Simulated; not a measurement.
# YBRh3 (Pm-3m): from the cell to its phonons, part 2 of 3

How does YBRh3 (Pm-3m) vibrate, and is this structure a minimum?

DFT PBEsol, scalar-relativistic, plane waves, PAW; PAW set soft_1.

So far: Set-up; Bringing the structure to rest. The relaxed cell has a = 4.150 Å (conventional setting).

## 3. Tight relaxation

Phonons need a cell at rest on their own settings, so the relaxation is repeated with tight tolerances on forces and stress, using the mesh and the filling of the phonon run that follows.

Input file input.yaml:

```yaml
crystal:
  lattice:
    - [4.1496608664, 0.0, 0.0]
    - [0.0, 4.1496608664, 0.0]
    - [0.0, 0.0, 4.1496608664]
  atoms:
    - { symbol: "Y", position: [0.0, 0.0, 0.0] }
    - { symbol: B, position: [0.5, 0.5, 0.5] }
    - { symbol: Rh, position: [0.0, 0.5, 0.5] }
    - { symbol: Rh, position: [0.5, 0.0, 0.5] }
    - { symbol: Rh, position: [0.5, 0.5, 0.0] }
kpoints:
  mp_grid: { grid: [8, 8, 8] }
hamiltonian:
  xc: pbesol
  pseudopotentials: { kind: paw, paw: { folder: soft_1 }, xc_functional: pbe }
scf:
  occupations: { method: methfessel_paxton, width: 0.2 }
output:
  forces: true
  stress: true
  eigenvalues: true
relax:
  adjacent_minimum: "off"
  f_tol: 0.001
  max_steps: 60
  cell: { stress_tol: 0.01 }
```

Command:

```bash
> dft run input.yaml --threads 4 --pin off --max-ram 10240MiB --backend cpu --events-out ev --progress --plain --runs-dir out
```

Numbers of over 12 decimals in the logs are rounded to 6 here.

Output:

```text
[...]
Crystal: 5 atoms, lattice volume = 71.456 Å³
Basis set: ecut = 420 eV, 1365 PW (Γ), exchange–correlation on 60×60×60 points (8 copies of the dense FFT grid, shifted against one another)
Bands: 39, of which v1, the nominal top of the filled ones, is band 33 counted from 1 (32 counted from 0)
Symmetry: 48 space group operations
[...]
k-points: 35 of 512
[...]
--- Relaxed structure (3 steps of the walk, 3 accepted, 1 SCFs on fresh bases) ---
[...]
cell:  # Å, volume = 71.4444 Å³
    - [4.149439, 0.0, 0.0]
    - [0.0, 4.149439, 0]
    - [0.0, 0, 4.149439]
  atoms:
    - { symbol: Y, position: [0, 0, 0] }
    - { symbol: B, position: [0.500000, 0.500000, 0.500000] }
    - { symbol: Rh, position: [0, 0.500000, 0.500000] }
    - { symbol: Rh, position: [0.500000, 0, 0.500000] }
    - { symbol: Rh, position: [0.500000, 0.500000, 0] }
[key lines of the parts left out:]
SCF converged after 5 iterations
Free energy (F): -22968.035091 eV
Fermi energy:    17.806869 eV
P = ⅓ Tr σ = 0.0002 GPa (0.002 kbar)
```

The job ended after 6 s (4 threads of Arm Neoverse V1, shared host; peak memory 0.45 GiB).

Little changed from the start: no atom moved by 0.005 Å and no cell edge by 0.1 %.

This step gave:

- pressure: 1.85e-4 GPa

The forces vanish by symmetry and the pressure is 0.000 GPa, within the tolerances set. The cell now holds 14.29 Å³/atom.

## 4. Linear response at the zone centre

The zone centre comes first: it holds the modes that light can see, as far as symmetry allows. No field response is asked, since the mesh shows no gap.

input.yaml, the sections that differ from step 3:

```yaml
crystal:
  lattice:
    - [4.1494386865, 0.0, 0.0]
    - [0.0, 4.1494386865, 0.0]
    - [0.0, 0.0, 4.1494386865]
  atoms:
    - { symbol: "Y", position: [0.0, 0.0, 0.0] }
    - { symbol: B, position: [0.5, 0.5, 0.5] }
    - { symbol: Rh, position: [0.0, 0.5, 0.5] }
    - { symbol: Rh, position: [0.5, 0.0, 0.5] }
    - { symbol: Rh, position: [0.5, 0.5, 0.0] }
output:
  eigenvalues: true
phonons:
  method: dfpt
# kpoints, hamiltonian, scf: as in step 3
# relax: removed
```

Output:

```text
zone centre: on kpoints.mp_grid the ground state, and the responses unless they are solved on pairs of k-points, stand on 125 of the mesh's 512 k-points, reduced under 8 symmetry operations, with k and −k counted as one. Each operation leaves every solved displacement unchanged or reverses it
[...]
Crystal: 5 atoms, lattice volume = 71.444 Å³
Basis set: ecut = 420 eV, 1365 PW (Γ), exchange–correlation on 60×60×60 points (8 copies of the dense FFT grid, shifted against one another)
Bands: 39, of which v1, the nominal top of the filled ones, is band 33 counted from 1 (32 counted from 0)
Symmetry: 48 space group operations
k-points: 125 of 512 (irreducible under 8 space group operations)
[...]
SCF iter   1: F=—  HF=-22975.547390 eV  |F-HF|=—  |Δ(HF+E_count)|=         —  Δρ=2.03e-1  dr2=4.34e1  ethr=3.10e-3  ⟨swp⟩=4.9  Hψ=15510  notcnv=0
[...]
SCF iter  12: F=-22968.035091 eV  HF=-22968.035091 eV  |F-HF|=0.00e0  |Δ(HF+E_count)|=  7.28e-12  S|Δr|=    0.00e0  Δρ=2.55e-8  dr2=3.71e-13  ethr=1.00e-12  ⟨swp⟩=10.4  Hψ=20946  notcnv=0
SCF 1 converged in 12 iterations: F = -22968.035091 eV  dr2 = 3.71e-13
[...]
DFPT response loops at Γ: preconditioner auto → Kerker (q_TF=auto, 2.686 Å⁻¹) (partly filled bands, converged f_vac=0.000); β = 1.00, the filter's whole step (`scf.mixing.beta` (0.50) is not read by the response loops under this deck's `scf.mixing.preconditioner`; to damp them name `kerker` or `kerker_dos`, under which they read `scf.mixing.beta`, and type it under 1.00, their step now; both keys bind the ground state too); Broyden in place of MSR1
SCF converged after 12 iterations
[...]
Free energy (F): -22968.035091 eV
[...]
Internal energy: -22968.025611 eV  (E = F + TS)
E sigma→0 (E₀):  -22968.032721 eV
Entropy (-TS):   -0.009480 eV (-1.896 meV/atom)
Fermi energy:    17.806869 eV
[...]
--- Band table (eV; the first three rows and the last of 125) ---
  k-point 0: bands = [... 29 lower, 17.1163, 17.1163, 18.1061, 18.1105, 18.1105, 18.1105, 21.6554, 21.6554, ... 2 higher]
  k-point 1: bands = [... 29 lower, 16.6724, 17.4399, 17.9908, 18.1108, 18.6019, 18.6019, 21.5853, 21.8664, ... 2 higher]
  k-point 2: bands = [... 29 lower, 16.5439, 17.2216, 17.6628, 18.1116, 19.2738, 19.2738, 21.4030, 22.2106, ... 2 higher]
  k-point 124: bands = [... 29 lower, 17.9409, 17.9409, 17.9409, 19.3677, 19.3677, 19.3677, 20.0924, 20.0924, ... 2 higher]
--- Phonons (Γ-DFPT): 4 representative perturbations + reference, on 125 of 512 k-points (Σ response iterations 14) ---
  k mesh reduced under 8 symmetry operations, with k and −k counted as one. Each operation leaves every solved displacement unchanged or reverses it
  ASR residual: 1.513e-5 → 0.000e0 eV/Å²; symmetrization residual: 7.746e-6 eV/Å²
  ASR residual per site (eV/Å²): 1.51e-5 1.82e-6 9.78e-6 9.78e-6 9.78e-6
  Γ frequencies (cm⁻¹): 0.00 0.00 0.00 114.57 114.57 114.57 151.63 151.63 151.63 182.11 182.11 182.11 539.13 539.13 539.13
  non-analytic LO–TO correction: not included (Born effective charges unavailable; polar crystals: no LO–TO splitting at Γ)
```

It took 56 s on 4 threads; peak memory 1.3 GiB.

Numbers from this step:

```
sum-rule residual before enforcement                    : 1.51e-5 eV/Å²
point group                                             : m-3m
highest optical mode at the zone centre (no LO-TO term) : 539.1 cm⁻¹
lowest optical zone-centre mode                         : 114.6 cm⁻¹
```

Patterns of degenerate modes are one choice out of their space. Modes at Γ, with each element's share of the kinetic energy:

```csv
mode,frequency (cm⁻¹),symmetry,Y %,B %,Rh %
1,0.0,acoustic,22,3,76
2,0.0,acoustic,22,3,76
3,0.0,acoustic,22,3,76
4,114.6,T1u,13,11,76
5,114.6,T1u,13,11,76
6,114.6,T1u,13,11,76
7,151.6,T2u,0,0,100
8,151.6,T2u,0,0,100
9,151.6,T2u,0,0,100
10,182.1,T1u,66,0,34
11,182.1,T1u,66,0,34
12,182.1,T1u,66,0,34
13,539.1,T1u,0,86,14
14,539.1,T1u,0,86,14
15,539.1,T1u,0,86,14
```

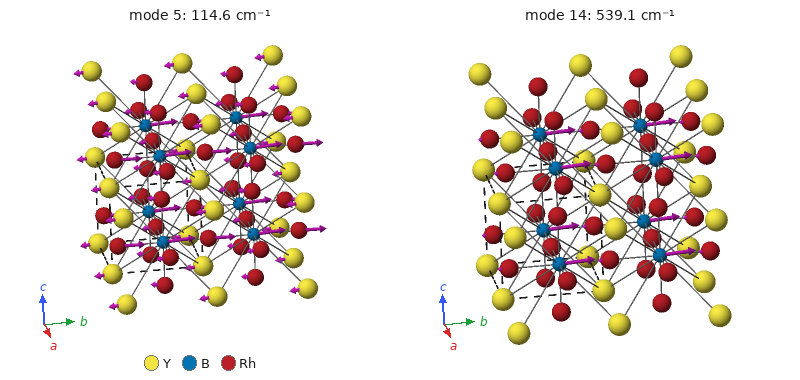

Displacement patterns of modes 5 and 14 at Γ; arrows are exaggerated. 2×2×2 cells are drawn. Some periodic images of atoms are drawn too.

Before it was imposed, the acoustic sum rule was missed by 1.5e-5 eV/Å². Small misses are needed for a sound result but don't prove that mesh and cutoff are converged. The lowest optical mode is real, 115 cm⁻¹.

## 5. Response at finite wavevector

Stability and thermal properties need the whole zone. Linear response on a 4×4×4 q mesh gives force constants as far as a supercell of that size would.

input.yaml: that of step 4 with these lines changed.

```diff
@@ -22 +22,8 @@
   method: dfpt
+  qmesh: [4, 4, 4]
+  temperatures: { t_max: 1000, t_step: 50 }
+  qpath:
+    path:
+      - [[0.0, 0.0, 0.0], [0.0, 0.5, 0.0], [0.5, 0.5, 0.0], [0.0, 0.0, 0.0], [0.5, 0.5, 0.5], [0.0, 0.5, 0.0]]
+      - [[0.5, 0.5, 0.5], [0.5, 0.5, 0.0]]
+    npoints: 10
```

Output:

```text
[...]
Crystal: 5 atoms, lattice volume = 71.444 Å³
Basis set: ecut = 420 eV, 1365 PW (Γ), exchange–correlation on 60×60×60 points (8 copies of the dense FFT grid, shifted against one another)
Bands: 39, of which v1, the nominal top of the filled ones, is band 33 counted from 1 (32 counted from 0)
Symmetry: 48 space group operations
k-points: 35 of 512
[...]
SCF iter   1: F=—  HF=-22975.547653 eV  |F-HF|=—  |Δ(HF+E_count)|=         —  Δρ=2.03e-1  dr2=4.34e1  ethr=3.10e-3  ⟨swp⟩=4.9  Hψ=4323  notcnv=0
[...]
SCF iter  12: F=-22968.035091 eV  HF=-22968.035091 eV  |F-HF|=7.28e-12  |Δ(HF+E_count)|=  7.28e-12  S|Δr|=    0.00e0  Δρ=2.55e-8  dr2=3.72e-13  ethr=1.00e-12  ⟨swp⟩=10.1  Hψ=5846  notcnv=0
SCF 1 converged in 12 iterations: F = -22968.035091 eV  dr2 = 3.72e-13
[...]
phonons: the bands overlap, so this run is a metal and interpolates without the dipole-dipole term. If the crystal is really an insulator or semiconductor, its LO-TO splitting is missing
NSCF: frozen V_eff on 35 k-points
[...]
DFPT response loops at q = (0, 0, 0) (fractional): preconditioner auto → Kerker (q_TF=auto, 2.686 Å⁻¹) (partly filled bands, converged f_vac=0.000); β = 1.00, the filter's whole step (`scf.mixing.beta` (0.50) is not read by the response loops under this deck's `scf.mixing.preconditioner`; to damp them name `kerker` or `kerker_dos`, under which they read `scf.mixing.beta`, and type it under 1.00, their step now; both keys bind the ground state too); Broyden in place of MSR1
[...]
SCF converged after 12 iterations
[...]
Free energy (F): -22968.035091 eV
[...]
Internal energy: -22968.025611 eV  (E = F + TS)
E sigma→0 (E₀):  -22968.032721 eV
Entropy (-TS):   -0.009480 eV (-1.896 meV/atom)
Fermi energy:    17.806869 eV
[...]
--- Band table (eV; the first three rows and the last of 35) ---
  k-point 0: bands = [... 29 lower, 17.1163, 17.1163, 18.1061, 18.1105, 18.1105, 18.1105, 21.6554, 21.6554, ... 2 higher]
  k-point 1: bands = [... 29 lower, 16.6724, 17.4399, 17.9908, 18.1108, 18.6019, 18.6019, 21.5853, 21.8664, ... 2 higher]
  k-point 2: bands = [... 29 lower, 16.5439, 17.2216, 17.6628, 18.1116, 19.2738, 19.2738, 21.4030, 22.2106, ... 2 higher]
  k-point 34: bands = [... 29 lower, 17.9409, 17.9409, 17.9409, 19.3677, 19.3677, 19.3677, 20.0924, 20.0924, ... 2 higher]
--- Phonons (Γ-DFPT): 4 representative perturbations + reference (Σ response iterations 14) ---
  ASR residual: 1.479e-5 → 0.000e0 eV/Å²; symmetrization residual: 7.774e-6 eV/Å²
  ASR residual per site (eV/Å²): 1.48e-5 1.80e-6 9.61e-6 9.61e-6 9.61e-6
[...]
--- Phonons (arbitrary-q DFPT): 10 irreducible q on the 4×4×4 mesh ---
  q = [0.0000, 0.0000, 0.0000] (star 1, of the zone-centre solve; hermiticity 8.65e-7, symmetrization 1.02e-12): -0.00 -0.00 -0.00 114.57 114.57 114.57 151.63 151.63 151.63 182.11 182.11 182.11 539.13 539.13 539.13
  q = [0.0000, 0.0000, 0.2500] (star 6, 9 solved perturbations in 1560 linear systems a pass and spin channel, the states on 200 of 512 k-point pairs; hermiticity 8.36e-7, symmetrization 6.47e-13): 54.18 54.18 99.74 118.32 118.32 149.99 149.99 160.33 177.25 179.66 179.66 194.59 540.31 540.31 599.47
[...]
q = [0.0000, 0.2500, -0.5000] (star 12, 15 solved perturbations on 200 of 512 k-point pairs; hermiticity 8.51e-7, symmetrization 4.47e-14): 101.35 102.03 117.56 119.45 145.39 147.05 153.52 169.43 176.96 179.97 180.50 235.65 541.16 601.81 656.70
[...]
sum rule: each row above includes the acoustic sum rule's correction from the zone centre's row sums; it moved no ω² by more than (0.21 cm⁻¹)²
  mesh force constants: q→R imaginary residual 7.18e-19; ASR residual 1.479e-5 → 0.000e0 eV/Å²; symmetrization residual 9.770e-15 eV/Å²
  interpolated dispersion: 62 rows × 15 modes
  density of states and harmonic sums: on the 16×16×16 q-mesh, interpolated from the force constants of a 4×4×4 supercell (no non-analytic term)
  largest difference from the sums on the solved wave vectors: F 9.90e-3 eV, S 1.39e-5 and C_V 3.98e-6 eV/K
  zero-point energy: 0.223964 eV/cell   skipped modes (ω ≤ 0): 3   left out of the sums: 4.88e-5 of the cell's modes: C_V's classical limit lies that fraction below 3 k_B per atom; for a crystal, a wire or a layer, F and S can be off by more, and a phonons.interpolated_qmesh denser along its periods is the remedy for the sampling
```

It took 24 min on 4 threads; peak memory 3.2 GiB; 1.6 h of CPU time.

This step gave:

| Item | Value |
| --- | --- |
| sum-rule residual before enforcement | 1.48e-5 eV/Å² |
| lowest frequency on the path | 0 cm⁻¹ |
| highest frequency on the path or at a solved wavevector | 658.5 cm⁻¹ |
| mean frequency | 240.9 cm⁻¹ |
| Debye temperature (second moment) | 563 K |
| logarithmic mean frequency | 192.6 cm⁻¹ |
| lowest mode on the q mesh (acoustic modes at Γ apart) | 54.18 cm⁻¹ |
| zero-point energy per atom | 44.79 meV |
| heat capacity at 300 K | 21.66 J/(mol atoms K) |
| vibrational entropy at 300 K | 28.81 J/(mol atoms K) |
| edges of the widest gap between branches, on path and mesh | 276.6, 539.1 cm⁻¹ |

Frequencies (cm⁻¹) solved at each irreducible wavevector; negative means imaginary. Frequencies by wavevector, by row:

```csv
q in reciprocal lattice units,star,mode 1,mode 2,mode 3,mode 4,mode 13,mode 14,mode 15
0 0 0,1,0,0,0,114.6,539.1,539.1,539.1
0 0 0.25,6,54.2,54.2,99.7,118.3,540.3,540.3,599.5
0 0 -0.5,3,96.8,96.8,102.9,102.9,541.5,541.5,655.9
0 0.25 0.25,12,74.5,76.3,122.2,128.3,540.6,596,604.3
0 0.25 -0.5,12,101.3,102,117.6,119.5,541.2,601.8,656.7
0 -0.5 -0.5,3,109.2,109.2,113.1,119.3,541.2,656.6,656.6
0.25 0.25 0.25,8,87.9,87.9,140.2,140.6,597.3,597.3,608.3
0.25 0.25 -0.5,12,104.6,114,114.6,131.7,598.7,606.3,656.9
0.25 -0.5 -0.5,6,107.1,107.1,122.2,122.5,602.5,658.1,658.1
-0.5 -0.5 -0.5,1,102.8,102.8,102.8,122.6,658.5,658.5,658.5
```

Interpolated from a 4×4×4 q mesh. The phonon branches at the labelled points (cm⁻¹):

```csv
point,branch 1,branch 2,branch 3,branch 4,branch 12,branch 13,branch 14,branch 15
Γ,0,0,0,115,182,539,539,539
X,97,97,103,103,224,542,542,656
M,109,109,113,119,258,541,657,657
Γ,0,0,0,115,182,539,539,539
R,103,103,103,123,277,658,658,658
X,97,97,103,103,224,542,542,656
jump to R,103,103,103,123,277,658,658,658
M,109,109,113,119,258,541,657,657
```

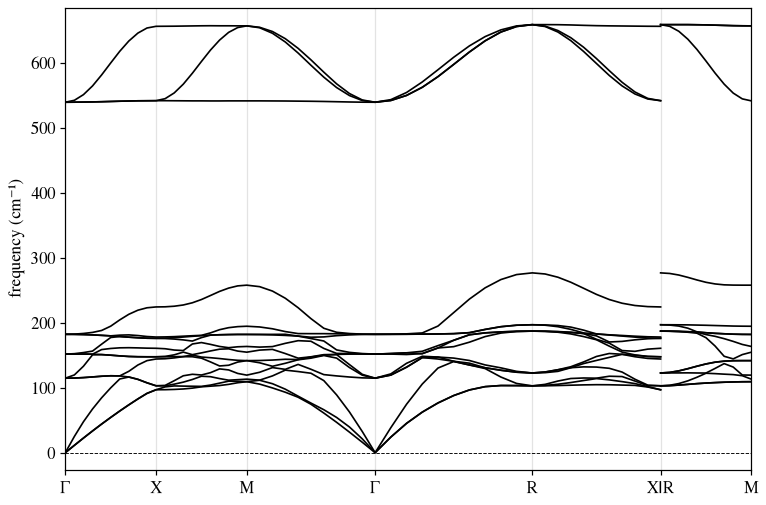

Phonon branches along the path.

[end of part 2 of 3]

[Logs are printed without paths, hosts, clocks, repeated set-up lines and the standing remarks that a program may print on its own settings, such as how far it seeks lower states.]

[Hosts, paths, dates, database ids (printed as entryN), source tags and the programs' standing remarks are cut or masked in the printed files.]
